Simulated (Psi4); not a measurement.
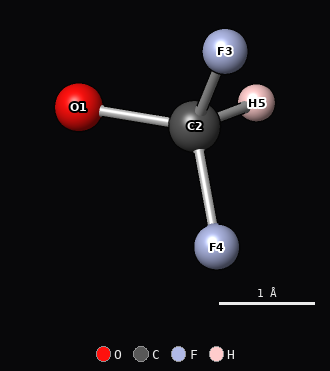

The structure as given in the input (ball-and-stick view, seen at a tilt; atoms are numbered from 1 in the order of the input). Bond lengths as drawn: C–F 1.35 Å, C–H 1.11 Å and C–O 1.32 Å.

# Single-point calculation, with input and output: CHF2O

- system: CHF2O, multiplicity 2, SMILES [O]C(F)F
- method: M06-2X/aug-cc-pVDZ, UKS (Psi4 1.11)

The geometry comes from this level: PBE0-D4/def2-TZVP.

Input (chf2o.in)
```
memory 1600 MB

molecule {
  0 2
  O
  C 1 1.319891
  F 2 1.347261 1 113.91207
  F 2 1.34726 1 113.91551 3 122.72664
  H 2 1.11295 1 103.26211 3 -118.63526
  symmetry c1
}

set {
  basis aug-cc-pVDZ
  reference uks
  puream true
  e_convergence 1e-09
  d_convergence 1e-08
  scf_type pk
  dft_radial_points 99
  dft_spherical_points 590
  maxiter 200
}

e_tot, wfn = energy("m06-2x", return_wfn=True)
oeprop(wfn, "MULLIKEN_CHARGES", "DIPOLE", "LOWDIN_CHARGES", title="M06-2X")
print_variables()
```

Command:
```bash
psi4 -n 1 chf2o.in chf2o.out
```

The program's output
```
Psi4 1.11 release

   => Loading Basis Set <=

    Name: AUG-CC-PVDZ
    Role: ORBITAL
    Keyword: BASIS

         ---------------------------------------------------------
                                   SCF
                              UKS Reference
                        1 Threads,   1525 MiB Core
         ---------------------------------------------------------

  ==> Geometry <==

    Molecular point group: c1
    Full point group: C1

    Geometry (in Angstrom), charge = 0, multiplicity = 2:

       Center              X                  Y                   Z               Mass
    ------------   -----------------  -----------------  -----------------  -----------------
         O           -0.279491184361     0.152625753335    -1.318351883173    15.994914619570
         C           -0.279491184361     0.152625753335     0.001539116827    12.000000000000
         F           -0.279491184361    -1.078997931785     0.547630043663    18.998403162730
         F            0.756595591859     0.818462126233     0.547703583146    18.998403162730
         H           -1.230263192104     0.671762773493     0.256856656557     1.007825032230

  Running in c1 symmetry.

  Rotational constants: A =      0.35952  B =      0.35130  C =      0.19222 [cm^-1]
  Rotational constants: A =  10778.09289  B =  10531.84665  C =   5762.65484 [MHz]
  Nuclear repulsion =  125.371699627692308

  Charge       = 0
  Multiplicity = 2
  Electrons    = 33
  Nalpha       = 17
  Nbeta        = 16

  ==> Algorithm <==

  SCF Algorithm Type is PK.
  DIIS enabled.
  MOM disabled.
  Fractional occupation disabled.
  Guess Type is SAD.
  Energy threshold   = 1.00e-09
  Density threshold  = 1.00e-08
  Integral threshold = 1.00e-12

  ==> Primary Basis <==

  Basis Set: AUG-CC-PVDZ
    Blend: AUG-CC-PVDZ
    Number of shells: 41
    Number of basis functions: 101
    Number of Cartesian functions: 109
    Spherical Harmonics?: true
    Max angular momentum: 2

  ==> DFT Potential <==

   => LibXC <=

    Version 7.1.2

   => Composite Functional: M06-2X <=

    Deriv               =              1
    GGA                 =           TRUE
    Meta                =           TRUE

    Exchange Hybrid     =           TRUE
    MP2 Hybrid          =          FALSE

   => Exchange Functionals <=

    1.0000   XC_HYB_MGGA_X_M06_2X

   => Exact (HF) Exchange <=

    0.5400               HF

   => Correlation Functionals <=

    1.0000   XC_MGGA_C_M06_2X

   => LibXC Density Thresholds  <==

    XC_MGGA_C_M06_2X:  1.00E-12
    XC_HYB_MGGA_X_M06_2X:  1.00E-15

   => Molecular Quadrature <=

    Radial Scheme          =       TREUTLER
    Pruning Scheme         =           NONE
    Nuclear Scheme         =       TREUTLER

    Blocking Scheme        =         OCTREE
    BS radius alpha        =              1
    Pruning alpha          =              1
    Radial Points          =             99
    Spherical Points       =            590
    Total Points           =         283560
    Total Blocks           =           2117
    Max Points             =            256
    Max Functions          =            101
    Weights Tolerance      =       1.00E-15

  ==> Integral Setup <==

  Using in-core PK algorithm.
   Calculation information:
      Number of atoms:                   5
      Number of AO shells:              41
      Number of primitives:            107
      Number of atomic orbitals:       109
      Number of basis functions:       101

      Integral cutoff                 1.00e-12
      Number of threads:                 1

  Performing in-core PK
  Using 26537952 doubles for integral storage.
  We computed 370802 shell quartets total.
  Whereas there are 371091 unique shell quartets.

  ==> DiskJK: Disk-Based J/K Matrices <==

    J tasked:                  Yes
    K tasked:                  Yes
    wK tasked:                  No
    Memory [MiB]:              793
    Schwarz Cutoff:          1E-12

  Cached 16.7% of DFT collocation blocks in 0.323 [GiB].

  Minimum eigenvalue in the overlap matrix is 6.9801066607E-04.
  Reciprocal condition number of the overlap matrix is 9.0911910432E-05.
    Using symmetric orthogonalization.

  ==> Pre-Iterations <==

  SCF Guess: Superposition of Atomic Densities via on-the-fly atomic UHF (no occupation information).

   -------------------------
    Irrep   Nso     Nmo
   -------------------------
     A        101     101
   -------------------------
    Total     101     101
   -------------------------

  ==> Iterations <==

                        Total Energy        Delta E     RMS |[F,P]|

   @UKS iter SAD:  -312.97152140410503   -3.12972e+02   0.00000e+00
   @UKS iter   1:  -313.35728587617285   -3.85764e-01   4.76176e-03 ADIIS/DIIS
   @UKS iter   2:  -313.32530144897078    3.19844e-02   6.17984e-03 ADIIS/DIIS
   @UKS iter   3:  -313.46878896936983   -1.43488e-01   5.97294e-04 ADIIS/DIIS
   @UKS iter   4:  -313.47281426445824   -4.02530e-03   5.14313e-04 ADIIS/DIIS
   @UKS iter   5:  -313.47505649996322   -2.24224e-03   1.64294e-04 ADIIS/DIIS
   @UKS iter   6:  -313.47572297180506   -6.66472e-04   8.36813e-05 DIIS
   @UKS iter   7:  -313.47590525476329   -1.82283e-04   3.01543e-05 DIIS
   @UKS iter   8:  -313.47593278872102   -2.75340e-05   1.55728e-05 DIIS
   @UKS iter   9:  -313.47594315102657   -1.03623e-05   5.47940e-06 DIIS
   @UKS iter  10:  -313.47594422045387   -1.06943e-06   1.70906e-06 DIIS
   @UKS iter  11:  -313.47594429434423   -7.38904e-08   4.73185e-07 DIIS
   @UKS iter  12:  -313.47594429748011   -3.13588e-09   1.06496e-07 DIIS
   @UKS iter  13:  -313.47594429761989   -1.39778e-10   3.74676e-08 DIIS
   @UKS iter  14:  -313.47594429763313   -1.32445e-11   1.06950e-08 DIIS
   @UKS iter  15:  -313.47594429763416   -1.02318e-12   4.79455e-09 DIIS
  Energy and wave function converged.

  ==> Post-Iterations <==

   Electrons on quadrature grid:
      Nalpha   =   17.0000000160 ; deviation = 1.602e-08
      Nbeta    =   16.0000000306 ; deviation = 3.061e-08
      Ntotal   =   33.0000000466 ; deviation = 4.664e-08

   @Spin Contamination Metric:   3.862249360E-03
   @S^2 Expected:                7.500000000E-01
   @S^2 Observed:                7.538622494E-01
   @S   Expected:                5.000000000E-01
   @S   Observed:                5.000000000E-01

    Orbital Energies [Eh]
    ---------------------

    Alpha Occupied:

       1A    -25.303593     2A    -25.303583     3A    -19.756923
       4A    -10.788659     5A     -1.448721     6A     -1.377056
       7A     -1.236494     8A     -0.810857     9A     -0.708959
      10A     -0.685855    11A     -0.657682    12A     -0.568008
      13A     -0.557116    14A     -0.527151    15A     -0.524475
      16A     -0.469700    17A     -0.462301

    Alpha Virtual:

      18A     -0.003295    19A      0.036019    20A      0.038834
      21A      0.039129    22A      0.107538    23A      0.138495
      24A      0.153122    25A      0.156040    26A      0.173748
      27A      0.174851    28A      0.205358    29A      0.229613
      30A      0.233139    31A      0.251309    32A      0.252403
      33A      0.271978    34A      0.280187    35A      0.283608
      36A      0.363071    37A      0.366266    38A      0.382636
      39A      0.428124    40A      0.428358    41A      0.465403
      42A      0.502786    43A      0.542523    44A      0.554192
      45A      0.605868    46A      0.610565    47A      0.696244
      48A      0.711155    49A      0.782847    50A      0.877019
      51A      0.952370    52A      0.979534    53A      1.026276
      54A      1.038454    55A      1.154507    56A      1.215163
      57A      1.226238    58A      1.284250    59A      1.303797
      60A      1.306181    61A      1.319675    62A      1.351063
      63A      1.397267    64A      1.459247    65A      1.490702
      66A      1.554450    67A      1.558836    68A      1.567196
      69A      1.589961    70A      1.590939    71A      1.684154
      72A      1.685771    73A      1.790439    74A      1.917209
      75A      1.940726    76A      2.001390    77A      2.029141
      78A      2.144565    79A      2.228992    80A      2.268630
      81A      2.366720    82A      2.386237    83A      2.472673
      84A      2.692619    85A      3.087435    86A      3.257463
      87A      3.291686    88A      3.295354    89A      3.390070
      90A      3.432984    91A      3.522264    92A      4.552690
      93A      4.565610    94A      4.574983    95A      4.596727
      96A      4.617367    97A      4.647399    98A      4.672007
      99A      4.705497   100A      4.707540   101A      4.831662

    Beta Occupied:

       1A    -25.303159     2A    -25.303148     3A    -19.741660
       4A    -10.789205     5A     -1.445189     6A     -1.375379
       7A     -1.175085     8A     -0.795084     9A     -0.686013
      10A     -0.681066    11A     -0.638866    12A     -0.555298
      13A     -0.546112    14A     -0.525723    15A     -0.479870
      16A     -0.441233

    Beta Virtual:

      17A     -0.150958    18A     -0.001906    19A      0.036864
      20A      0.039911    21A      0.040783    22A      0.107944
      23A      0.138446    24A      0.152796    25A      0.157757
      26A      0.171711    27A      0.172742    28A      0.208979
      29A      0.228777    30A      0.234065    31A      0.251150
      32A      0.252357    33A      0.272903    34A      0.280581
      35A      0.286335    36A      0.361643    37A      0.365396
      38A      0.384154    39A      0.421394    40A      0.425904
      41A      0.457844    42A      0.496418    43A      0.540857
      44A      0.552237    45A      0.602823    46A      0.611971
      47A      0.693083    48A      0.711215    49A      0.784227
      50A      0.877732    51A      0.966934    52A      0.980357
      53A      1.030621    54A      1.044568    55A      1.160188
      56A      1.229434    57A      1.233672    58A      1.282571
      59A      1.303818    60A      1.316201    61A      1.319753
      62A      1.346759    63A      1.397503    64A      1.461171
      65A      1.491041    66A      1.558377    67A      1.558905
      68A      1.583248    69A      1.587494    70A      1.594227
      71A      1.682348    72A      1.695814    73A      1.790727
      74A      1.916514    75A      1.939734    76A      2.006070
      77A      2.028553    78A      2.143010    79A      2.228294
      80A      2.265391    81A      2.363641    82A      2.384926
      83A      2.480681    84A      2.721338    85A      3.086914
      86A      3.265155    87A      3.328553    88A      3.334040
      89A      3.425892    90A      3.447601    91A      3.550577
      92A      4.552775    93A      4.565887    94A      4.575269
      95A      4.596573    96A      4.617320    97A      4.648048
      98A      4.672237    99A      4.706107   100A      4.708062
     101A      4.832015

    Final Occupation by Irrep:
              A
    DOCC [    16 ]
    SOCC [     1 ]
    NA   [    17 ]
    NB   [    16 ]

  @UKS Final Energy:  -313.47594429763416

   => Energetics <=

    Nuclear Repulsion Energy =            125.3716996276923084
    One-Electron Energy =                -682.0364394742714467
    Two-Electron Energy =                 260.0625428352765880
    DFT Exchange-Correlation Energy =     -16.8737472863316604
    Empirical Dispersion Energy =           0.0000000000000000
    VV10 Nonlocal Energy =                  0.0000000000000000
    Total Energy =                       -313.4759442976341575

  UHF NO Occupations:
  HONO-2 :   15  A 1.9996215
  HONO-1 :   16  A 1.9990828
  HONO-0 :   17  A 1.0000000
  LUNO+0 :   18  A 0.0009172
  LUNO+1 :   19  A 0.0003785
  LUNO+2 :   20  A 0.0003729
  LUNO+3 :   21  A 0.0002316

Computation Completed

Properties will be evaluated at   0.000000,   0.000000,   0.000000 [a0]

Properties computed using the SCF density matrix

 Multipole Moments:

 ------------------------------------------------------------------------------------
     Multipole            Electronic (a.u.)      Nuclear  (a.u.)        Total (a.u.)
 ------------------------------------------------------------------------------------

 L = 1.  Multiply by 2.5417464519 to convert [e a0] to [Debye]
 Dipole X            :          1.0746079           -1.6047556           -0.5301477
 Dipole Y            :         -0.5867681            0.8762680            0.2894999
 Dipole Z            :          0.9016469           -0.7988270            0.1028198
 Magnitude           :                                                    0.6127305

 ------------------------------------------------------------------------------------

	total time  =         46 seconds =       0.77 minutes

Properties will be evaluated at   0.000000,   0.000000,   0.000000 [a0]

Properties computed using the M06-2X density matrix

 Multipole Moments:

 ------------------------------------------------------------------------------------
     Multipole            Electronic (a.u.)      Nuclear  (a.u.)        Total (a.u.)
 ------------------------------------------------------------------------------------

 L = 1.  Multiply by 2.5417464519 to convert [e a0] to [Debye]
 Dipole X            :          1.0746079           -1.6047556           -0.5301477
 Dipole Y            :         -0.5867681            0.8762680            0.2894999
 Dipole Z            :          0.9016469           -0.7988270            0.1028198
 Magnitude           :                                                    0.6127305

 ------------------------------------------------------------------------------------
  Mulliken Charges: (a.u.)
   Center  Symbol    Alpha    Beta     Spin     Total
       1     O     4.61856  3.69298  0.92559 -0.31154
       2     C     2.30898  2.34089 -0.03191  1.35012
       3     F     4.69240  4.68030  0.01210 -0.37270
       4     F     4.69240  4.68030  0.01210 -0.37270
       5     H     0.68765  0.60553  0.08212 -0.29318

   Total alpha = 17.00000, Total beta = 16.00000, Total charge = -0.00000

  Lowdin Charges: (a.u.)
   Center  Symbol    Alpha    Beta     Spin     Total
       1     O     4.31974  3.48320  0.83655  0.19706
       2     C     3.24531  3.16849  0.07682 -0.41381
       3     F     4.46241  4.44824  0.01416  0.08935
       4     F     4.46240  4.44824  0.01416  0.08935
       5     H     0.51013  0.45182  0.05831  0.03805

  Total alpha = 17.00000, Total beta = 16.00000, Total charge = -0.00000

  Variable Map:
  ----------------------------------------------------------------------------
  "CURRENT ENERGY"              =>    -313.475944297634
  "CURRENT REFERENCE ENERGY"    =>    -313.475944297634
  "DD SOLVATION ENERGY"         =>       0.000000000000
  "DFT FUNCTIONAL TOTAL ENERGY" =>    -313.475944297634
  "DFT TOTAL ENERGY"            =>    -313.475944297634
  "DFT VV10 ENERGY"             =>       0.000000000000
  "DFT XC ENERGY"               =>     -16.873747286332
  "GRID ELECTRONS ALPHA"        =>      17.000000016025
  "GRID ELECTRONS BETA"         =>      16.000000030613
  "GRID ELECTRONS TOTAL"        =>      33.000000046638
  "NUCLEAR REPULSION ENERGY"    =>     125.371699627692
  "ONE-ELECTRON ENERGY"         =>    -682.036439474271
  "PCM POLARIZATION ENERGY"     =>       0.000000000000
  "PE ENERGY"                   =>       0.000000000000
  "SCF ITERATION ENERGY"        =>    -313.475944297634
  "SCF ITERATIONS"              =>      15.000000000000
  "SCF TOTAL ENERGY"            =>    -313.475944297634
  "TWO-ELECTRON ENERGY"         =>     260.062542835277
  "XC GRID RADIAL POINTS"       =>      99.000000000000
  "XC GRID SPHERICAL POINTS"    =>     590.000000000000
  "XC GRID TOTAL POINTS"        =>  283560.000000000000

  Array Variable Map:
  ----------------------------------------------------------------------------
  "CURRENT DIPOLE"              =>      -0.530147687889 ... 0.102819835439 1 by 3
  "M06-2X DIPOLE"               =>      -0.530147687889 ... 0.102819835439 1 by 3
  "SCF DIPOLE"                  =>      -0.530147687889 ... 0.102819835439 1 by 3
  "SCF TOTAL ENERGIES"          =>    -312.971521404105 ... -313.475944297634 1 by 16

    Psi4 run time: 0:00:45.54
```

Key numbers

| quantity | value |
| --- | --- |
| outcome | converged |
| total energy | −313.475944 hartree |
| basis functions | 101 |
| ⟨S²⟩ | 0.754 |
| dipole moment | 1.56 D |
| hardware | 1 thread of AMD EPYC (Zen 5), 24 GiB of memory available, shared host |
| wall time | 46 s |
| peak memory | 0.76 GiB |
